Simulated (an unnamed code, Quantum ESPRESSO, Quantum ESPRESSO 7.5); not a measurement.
# 1T-GeBr2, 1 layer: simulated STM images

Wanted: constant-height and constant-current maps of 1T-GeBr2, 1 layer.

Program: Quantum ESPRESSO 7.5. Level of theory: plane-wave DFT, PBEsol, GBRV ultrasoft pseudopotentials (geometry and cross-check by the unnamed code with PAW datasets; geometry under PBE). Results are calculated unless marked as measured.

## 1. Set-up

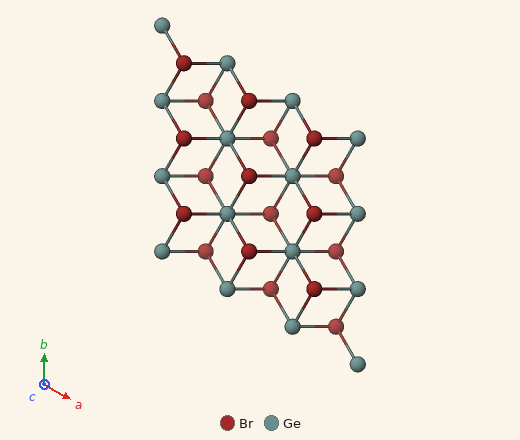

The cell as given, from above (bromine red, germanium teal). 3×3×1 cells are drawn. Some periodic images of atoms are drawn too.

The cell holds 3 atoms: 2 Br and 1 Ge. Cell: a = 3.289 Å, b = 3.289 Å, c = 18.803 Å, α = 90.0°, β = 90.0°, γ = 120.0°. It derives from GeBr2. Vacuum lies along c.

This sheet is a model structure: its symmetry is held, and its stability is not tested here.

## 2. Relaxation with the unnamed code

A relaxation in the unnamed code fixes the structure of this slab for the runs on it.

input.yaml reads:

```yaml
crystal:
  lattice:
    - [3.28874, 0.0, 0.0]
    - [-1.64437, 2.8481323864, 0.0]
    - [0.0, 0.0, 18.8030909635]
  atoms:
    - { symbol: Br, position: [0.6666666667, 0.3333333333, 0.4254619634] }
    - { symbol: Ge, position: [0.0, 0.0, 0.5] }
    - { symbol: Br, position: [0.3333333333, 0.6666666667, 0.5745380366] }
kpoints:
  mp_grid: { grid: [12, 12, 1] }
hamiltonian:
  xc: pbe
scf:
  occupations: { method: fermi_dirac, width: 0.05 }
  convergence: { dr2_threshold: 1.0e-08 }
relax:
  f_tol: 0.02
output:
  write_potential: true
  write_density: true
  volumetric_format: npy
```

Launch:

```console
$ dft run input.yaml --threads 4 --pin off --max-ram 8192MiB --backend cpu --events-out ev --progress --plain --runs-dir out
```

Numbers of over 12 decimals in the logs are rounded to 6 here.

What it wrote:

```text
Engine: dft, aarch64-unknown-linux-gnu
Pseudopotentials: kind: paw
Pseudopotential: Br, paw, valence charge 7, recommended cutoff 420 eV (normal), Br.paw
Pseudopotential: Ge, paw, valence charge 14, recommended cutoff 420 eV (normal), Ge.paw
Functional definition: PBE
  parameter kappa = 0.804
  parameter beta = 0.066725
  exchange = pbe_x(kappa = kappa, mu = beta*pi^2/3)
  correlation = pbe_c(beta = beta)
Crystal: 3 atoms, lattice volume = 176.124 Å³
Basis set: ecut = 420 eV, 3519 PW (Γ), exchange–correlation on 48×48×256 points (8 copies of the dense FFT grid, shifted against one another)
Bands: 18, of which v1, the nominal top of the filled ones, is band 14 counted from 1 (13 counted from 0)
Symmetry: 12 space group operations
Space group: P-3m1 (ITA 164), of the structure as read, at distance tolerance 5.6e-5 Å
k-points: 19 of 144
Non-local potential: Br, projectors of the file, l = 0: 2, l = 1: 2, l = 2: 2
Non-local potential: Ge, projectors of the file, l = 0: 2, l = 1: 2, l = 2: 3, l = 3: 1
PAW form: soft (Blöchl's): semilocal exchange-correlation on the pseudo side does not see the compensation charge
PAW one-centre angular grid: Br, 110 points (default); XC on 64 Gauss nodes
PAW one-centre angular grid: Ge, 590 points (default); XC on 64 Gauss nodes
Initial density: superposition of atomic densities (neutral atoms: chi_scale 0, normalization atom), corrected by the library's trained network
Initial wavefunctions: pseudopotential atomic-orbital guess
Functional: x = pbe(κ = 0.804, μ = 0.219515), c = pbe(β = 0.066725)
SCF iter   1: F=—  HF=-9858.417295 eV  |F-HF|=—  |Δ(HF+E_count)|=         —  Δρ=2.25e-3  dr2=1.42e-2  ethr=1.77e-3  ⟨swp⟩=10.2  Hψ=2471  notcnv=0
preconditioner: auto → none  [insulator: Δε(μ)=1.073 eV  Ē_g=12.026 eV  σ=0.050 eV  W_gap=1.00  n_scr=12 (ndim 8)  ℏωp=11.8 eV  f_vac=0.656  D(μ)=0.00/eV (n_scr^D=0)  ε∞_Penn≈2.0]
SCF iter   2: F=—  HF=-9858.417935 eV  |F-HF|=—  |Δ(HF+E_count)|=   6.40e-4  Δρ=1.32e-3  dr2=4.31e-3  ethr=5.06e-5  ⟨swp⟩=2.9  Hψ=884  notcnv=0
SCF iter   3: F=—  HF=-9858.418388 eV  |F-HF|=—  |Δ(HF+E_count)|=   4.53e-4  Δρ=6.84e-4  dr2=1.53e-3  ethr=1.54e-5  ⟨swp⟩=2.7  Hψ=559  notcnv=0
SCF iter   4: F=—  HF=-9858.418838 eV  |F-HF|=—  |Δ(HF+E_count)|=   4.50e-4  Δρ=2.28e-4  dr2=7.95e-5  ethr=5.46e-6  ⟨swp⟩=3.3  Hψ=718  notcnv=0
SCF iter   5: F=—  HF=-9858.419014 eV  |F-HF|=—  |Δ(HF+E_count)|=   1.76e-4  Δρ=6.33e-5  dr2=6.41e-6  ethr=2.84e-7  ⟨swp⟩=2.4  Hψ=679  notcnv=0
SCF iter   6: F=—  HF=-9858.419028 eV  |F-HF|=—  |Δ(HF+E_count)|=   1.33e-5  Δρ=8.57e-6  dr2=3.03e-7  ethr=2.29e-8  ⟨swp⟩=3.2  Hψ=734  notcnv=0
SCF iter   7: F=-9858.419028 eV  HF=-9858.419028 eV  |F-HF|=1.46e-9  |Δ(HF+E_count)|=   3.89e-8  Δρ=9.39e-7  dr2=1.59e-9  ethr=3.57e-11  ⟨swp⟩=10.0  Hψ=2853  notcnv=0
SCF 1 converged in 7 iterations: F = -9858.419028 eV  dr2 = 1.59e-9
  greatest PAW one-centre occupation: 0.999 electrons in one spin orbital (limit 2), on the Ge atom at site 1 (counted from 0), in its partial waves of l = 2
relax step   1: F+E_penalty+E_count = -9858.41902773 eV  Δ(F+E_penalty+E_count) = +0.000e0 eV  max|allowed force component| = 5.946e0 eV/Å  Δτ_max = 0.0000 Å  (7 SCF iters, accepted)
Initial density: handed on by an earlier stage of this run
Initial wavefunctions: those handed on with the density
iter 1 solved again at ethr=4.60e-4 eV; its pass at ethr=3.10e-3 eV (dr2=1.29e-1 eV) is discarded
SCF iter   1: F=—  HF=-9860.298689 eV  |F-HF|=—  |Δ(HF+E_count)|=         —  Δρ=4.86e-3  dr2=1.15e-1  ethr=4.60e-4  ⟨swp⟩=1.4  Hψ=2237  notcnv=0
preconditioner: auto → none  [insulator: Δε(μ)=1.932 eV  Ē_g=11.568 eV  σ=0.050 eV  W_gap=1.00  n_scr=12 (ndim 8)  ℏωp=11.9 eV  f_vac=0.634  D(μ)=0.00/eV (n_scr^D=0)  ε∞_Penn≈2.1]
SCF iter   2: F=—  HF=-9860.299321 eV  |F-HF|=—  |Δ(HF+E_count)|=   6.33e-4  Δρ=3.28e-3  dr2=1.09e-1  ethr=4.11e-4  ⟨swp⟩=4.0  Hψ=822  notcnv=0
SCF iter   3: F=—  HF=-9860.274635 eV  |F-HF|=—  |Δ(HF+E_count)|=   2.47e-2  Δρ=1.46e-3  dr2=2.28e-3  ethr=3.88e-4  ⟨swp⟩=3.2  Hψ=553  notcnv=0
SCF iter   4: F=—  HF=-9860.274963 eV  |F-HF|=—  |Δ(HF+E_count)|=   3.28e-4  Δρ=3.06e-4  dr2=8.13e-5  ethr=8.15e-6  ⟨swp⟩=2.6  Hψ=668  notcnv=0
SCF iter   5: F=—  HF=-9860.274966 eV  |F-HF|=—  |Δ(HF+E_count)|=   2.64e-6  Δρ=9.53e-5  dr2=8.20e-6  ethr=2.90e-7  ⟨swp⟩=2.1  Hψ=620  notcnv=0
SCF iter   6: F=—  HF=-9860.274977 eV  |F-HF|=—  |Δ(HF+E_count)|=   1.09e-5  Δρ=1.27e-5  dr2=2.74e-7  ethr=2.93e-8  ⟨swp⟩=2.7  Hψ=599  notcnv=0
SCF iter   7: F=—  HF=-9860.274977 eV  |F-HF|=—  |Δ(HF+E_count)|=   4.06e-8  Δρ=4.31e-6  dr2=3.99e-8  ethr=9.80e-10  ⟨swp⟩=2.2  Hψ=611  notcnv=0
SCF iter   8: F=-9860.274977 eV  HF=-9860.274977 eV  |F-HF|=1.22e-9  |Δ(HF+E_count)|=   1.69e-8  Δρ=1.17e-6  dr2=1.62e-9  ethr=3.57e-11  ⟨swp⟩=10.4  Hψ=2523  notcnv=0
SCF 2 converged in 8 iterations: F = -9860.274977 eV  dr2 = 1.62e-9
relax step   2: F+E_penalty+E_count = -9860.27497683 eV  Δ(F+E_penalty+E_count) = -1.856e0 eV  max|allowed force component| = 3.629e0 eV/Å  Δτ_max = 0.1950 Å  (8 SCF iters, accepted)
iter 1 solved again at ethr=8.83e-4 eV; its pass at ethr=3.10e-3 eV (dr2=2.47e-1 eV) is discarded
SCF iter   1: F=—  HF=-9861.324421 eV  |F-HF|=—  |Δ(HF+E_count)|=         —  Δρ=5.69e-3  dr2=2.04e-1  ethr=8.83e-4  ⟨swp⟩=1.2  Hψ=1907  notcnv=0
preconditioner: auto → none  [insulator: Δε(μ)=1.767 eV  Ē_g=10.923 eV  σ=0.050 eV  W_gap=1.00  n_scr=12 (ndim 8)  ℏωp=11.9 eV  f_vac=0.614  D(μ)=0.00/eV (n_scr^D=0)  ε∞_Penn≈2.2]
SCF iter   2: F=—  HF=-9861.342151 eV  |F-HF|=—  |Δ(HF+E_count)|=   1.77e-2  Δρ=5.11e-3  dr2=3.08e-1  ethr=7.29e-4  ⟨swp⟩=4.3  Hψ=833  notcnv=0
SCF iter   3: F=—  HF=-9861.281251 eV  |F-HF|=—  |Δ(HF+E_count)|=   6.09e-2  Δρ=1.60e-3  dr2=5.79e-3  ethr=7.29e-4  ⟨swp⟩=2.7  Hψ=617  notcnv=0
SCF iter   4: F=—  HF=-9861.280482 eV  |F-HF|=—  |Δ(HF+E_count)|=   7.69e-4  Δρ=2.76e-4  dr2=9.30e-5  ethr=2.07e-5  ⟨swp⟩=2.9  Hψ=654  notcnv=0
SCF iter   5: F=—  HF=-9861.280508 eV  |F-HF|=—  |Δ(HF+E_count)|=   2.60e-5  Δρ=1.06e-4  dr2=1.19e-5  ethr=3.32e-7  ⟨swp⟩=2.0  Hψ=608  notcnv=0
SCF iter   6: F=—  HF=-9861.280516 eV  |F-HF|=—  |Δ(HF+E_count)|=   7.67e-6  Δρ=2.40e-5  dr2=6.27e-7  ethr=4.25e-8  ⟨swp⟩=2.5  Hψ=558  notcnv=0
SCF iter   7: F=—  HF=-9861.280518 eV  |F-HF|=—  |Δ(HF+E_count)|=   2.29e-6  Δρ=3.07e-6  dr2=1.05e-8  ethr=2.24e-9  ⟨swp⟩=2.2  Hψ=510  notcnv=0
SCF iter   8: F=-9861.280518 eV  HF=-9861.280518 eV  |F-HF|=3.27e-10  |Δ(HF+E_count)|=  3.49e-10  Δρ=2.79e-7  dr2=4.33e-10  ethr=3.57e-11  ⟨swp⟩=10.2  Hψ=2471  notcnv=0
SCF 3 converged in 8 iterations: F = -9861.280518 eV  dr2 = 4.33e-10
  Residual-converged pass: ⟨swp⟩=1.1  Hψ=419  notcnv=0  max |occ|·‖R‖ = 6.9e-9 eV (tolerance 1.0e-8 eV)  dr2=4.33e-10  dr2_onsite=5.87e-12  max |Δocc| = 9.9e-19
relax step   3: F+E_penalty+E_count = -9861.28051825 eV  Δ(F+E_penalty+E_count) = -1.006e0 eV  max|allowed force component| = 1.575e0 eV/Å  Δτ_max = 0.1950 Å  (8 SCF iters, accepted)
[...]
relax step   4: F+E_penalty+E_count = -9861.55671719 eV  Δ(F+E_penalty+E_count) = -2.762e-1 eV  max|allowed force component| = 7.338e-2 eV/Å  Δτ_max = 0.1950 Å  (8 SCF iters, accepted)
SCF iter   1: F=—  HF=-9861.557690 eV  |F-HF|=—  |Δ(HF+E_count)|=         —  Δρ=4.01e-4  dr2=1.27e-3  ethr=4.02e-5  ⟨swp⟩=3.0  Hψ=923  notcnv=0
preconditioner: auto → none  [insulator: Δε(μ)=1.463 eV  Ē_g=10.163 eV  σ=0.050 eV  W_gap=1.00  n_scr=12 (ndim 8)  ℏωp=11.9 eV  f_vac=0.598  D(μ)=0.00/eV (n_scr^D=0)  ε∞_Penn≈2.4]
SCF iter   2: F=—  HF=-9861.558011 eV  |F-HF|=—  |Δ(HF+E_count)|=   3.21e-4  Δρ=4.98e-4  dr2=3.26e-3  ethr=4.54e-6  ⟨swp⟩=2.0  Hψ=627  notcnv=0  recentre
SCF iter   3: F=—  HF=-9861.557450 eV  |F-HF|=—  |Δ(HF+E_count)|=   5.60e-4  Δρ=1.27e-4  dr2=3.83e-5  ethr=4.54e-6  ⟨swp⟩=2.0  Hψ=439  notcnv=0
SCF iter   4: F=—  HF=-9861.557458 eV  |F-HF|=—  |Δ(HF+E_count)|=   8.02e-6  Δρ=2.34e-5  dr2=8.40e-7  ethr=1.37e-7  ⟨swp⟩=2.0  Hψ=499  notcnv=0
SCF iter   5: F=—  HF=-9861.557459 eV  |F-HF|=—  |Δ(HF+E_count)|=   8.61e-7  Δρ=7.98e-6  dr2=5.47e-8  ethr=3.00e-9  ⟨swp⟩=2.0  Hψ=608  notcnv=0
SCF iter   6: F=-9861.557459 eV  HF=-9861.557459 eV  |F-HF|=1.56e-9  |Δ(HF+E_count)|=   1.28e-8  Δρ=2.68e-6  dr2=6.77e-9  ethr=3.57e-11  ⟨swp⟩=10.7  Hψ=2585  notcnv=0
SCF 5 converged in 6 iterations: F = -9861.557459 eV  dr2 = 6.77e-9
relax step   5: F+E_penalty+E_count = -9861.55745914 eV  Δ(F+E_penalty+E_count) = -7.419e-4 eV  max|allowed force component| = 9.275e-3 eV/Å  Δτ_max = 0.0115 Å  (6 SCF iters, accepted)
NSCF: frozen V_eff on 19 k-points
the band table was solved once a step of the walk had ended and its energy, with any forces and stress, was formed, with the checks that follow a solve (2343 applications of the Hamiltonian). They found nothing against the state; the energy, forces and stress were not computed again (output.eigenvalues in the input reference)
WARN: The output density's exchange-correlation potential varies sharply where the density is thin. Do not read a vacuum level from v_tot or v_xc, or from such a field of the output density. On a cell that repeats whose density bears no net charge and no dipole along the vacuum's axis use v_es (v_loc + v_h of the components); under efield.dipole_correction with no amplitude use v_es + v_field, which holds any externa [...]
SCF converged after 6 iterations
Free energy (F): -9861.557459 eV
Harris-Foulkes:  -9861.557459 eV  (|F-HF|=1.56e-9)
Internal energy: -9861.557459 eV  (E = F + TS)
E sigma→0 (E₀):  -9861.557459 eV
Entropy (-TS):   -0.000000 eV (-0.000 meV/atom)
Fermi energy:    -0.060230 eV
--- Per-component energies (eV) ---
  E_band       = -374.130475
  E_kinetic    = 380.792293
  E_local      = -15254.277662  (includes V_loc(G=0)·N_el)
  E_nonlocal   = 554.108740
  E_hartree    = 7270.685232
  E_xc         = -605.711689
  E_vxc        = -273.069034  (∫ρ·V_xc dr)
  E_paw        = -6506.320299  (= ΣΔE_a)
  E_vpaw       = -323.054595  (= ΣTr[D̂ρ^β])
  E_aug_tail   = 0.000407  (compensation charges beyond the density's cutoff)
  E_ewald      = 4299.165519
  E_smearing   = -0.000000  (= −TS)
  E_closure    = -0.000000  (closes the sum)
  Σ components = -9861.557459   (vs F -9861.557459, Δ=0.00e0)
--- Forces (eV/Å), atoms counted from 1 ---
  atom   1  Br     0.00000000    -0.00000000    -0.00927547
  atom   2  Ge    -0.00000000     0.00000000     0.00000000
  atom   3  Br    -0.00000000     0.00000000     0.00927547
  max |Σ_I F_I| component: 1.73e-18 eV/Å
--- Band table (eV; the first three rows and the last of 19) ---
  k-point 0: bands = [... 10 lower, -0.9339, -0.9339, -0.8532, -0.8532, 3.1507, 4.4346, 4.5494, 4.5494]
  k-point 1: bands = [... 10 lower, -1.4426, -1.1069, -0.9117, -0.8636, 3.4512, 3.8279, 4.4964, 4.6236]
  k-point 2: bands = [... 10 lower, -2.5883, -1.4748, -1.1279, -0.8598, 2.5517, 3.9734, 4.3094, 4.9286]
  k-point 18: bands = [... 10 lower, -5.3552, -3.7467, -3.7467, -2.2974, 1.1459, 1.1459, 3.3764, 8.4350]
--- Relaxed structure (5 steps of the walk, 5 accepted, 0 SCFs on fresh bases) ---
  F+E_penalty+E_count = -9861.55745914 eV   max|allowed force component| = 9.275e-3 eV/Å
  atoms:
    - { symbol: Br, position: [0.666667, 0.333333, 0.394962] }
    - { symbol: Ge, position: [0, 0, 0.5] }
    - { symbol: Br, position: [0.333333, 0.666667, 0.605038] }
```

Wall time 3.5 s (4 threads of Arm Neoverse V2, shared host); peak memory 0.48 GiB.

The steps of the relaxation:

```
step  energy less that of the first step (eV)  largest force component (eV/Å)
   1                                   0.0000                          5.9464
   2                                  -1.8559                          3.6291
   3                                  -2.8615                          1.5749
   4                                  -3.1377                          0.0734
   5                                  -3.1384                          0.0093
```

Forces are held to the 12 operations that the run works with; a distortion that breaks them can't arise in this run.

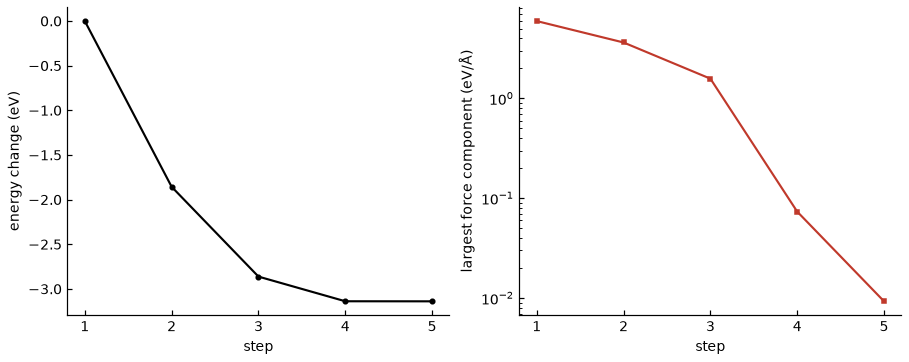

Energy and largest force along the relaxation.

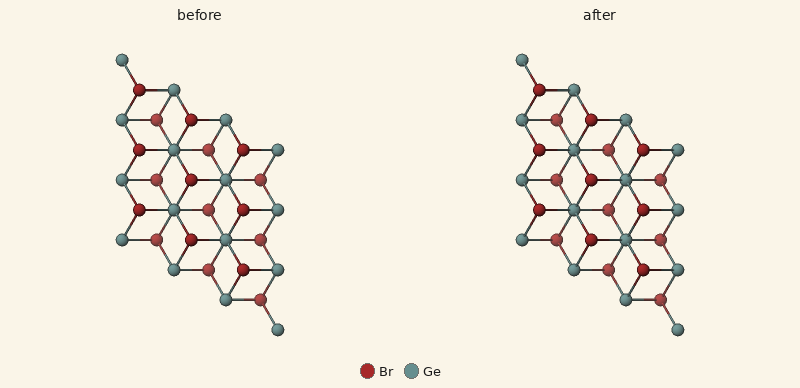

The structure before and after the relaxation, drawn at the same scale.

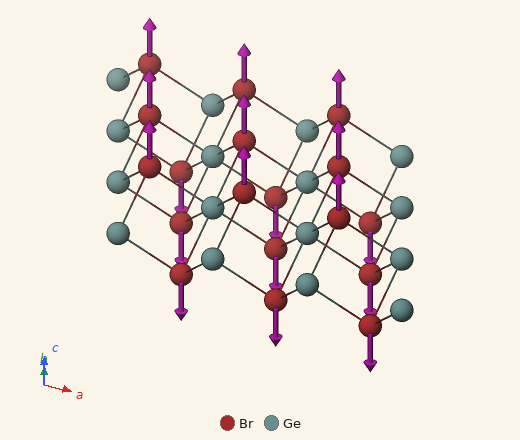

Displacements in the relaxation, exaggerated; the longest in the cell stands for 0.57 Å. 3×3×1 cells are drawn. Some periodic images of atoms are drawn too.

The atoms that moved most (Å):

```
atom     dx     dy      dz  length
 Br1  0.000  0.000  -0.573   0.573
 Br3  0.000  0.000   0.573   0.573
```

Final coordinates:

```cif
data_structure
_symmetry_space_group_name_H-M 'P 1'
_symmetry_Int_Tables_number 1
_cell_length_a 3.2887
_cell_length_b 3.2887
_cell_length_c 18.8031
_cell_angle_alpha 90.000
_cell_angle_beta 90.000
_cell_angle_gamma 120.000
_cell_volume 176.12
loop_
_atom_site_label
_atom_site_type_symbol
_atom_site_fract_x
_atom_site_fract_y
_atom_site_fract_z
_atom_site_occupancy
Br1 Br 0.66667 0.33333 0.39496 1
Ge2 Ge 0.00000 0.00000 0.50000 1
Br3 Br 0.33333 0.66667 0.60504 1
```

The relaxation lowers the energy by 1046 meV an atom.

This step gave:

- free energy: -9861.5575 eV
- Fermi energy: -0.06023 eV
- gap by band count: 1.472 eV
- symmetry operations: 12

(Continued in part 2 of 4.)

[Logs are printed without paths, hosts, clocks, repeated set-up lines and the standing remarks that a program may print on its own settings, such as how far it seeks lower states.]

[Hosts, paths, dates, database ids (printed as entryN), source tags and the programs' standing remarks are cut or masked in the printed files.]

[Maps of the electrostatic potential energy from the unnamed code leave out the sawtooth potential of an applied field or a dipole correction, so their vacuum need not be flat; planar profiles and work functions include it.]
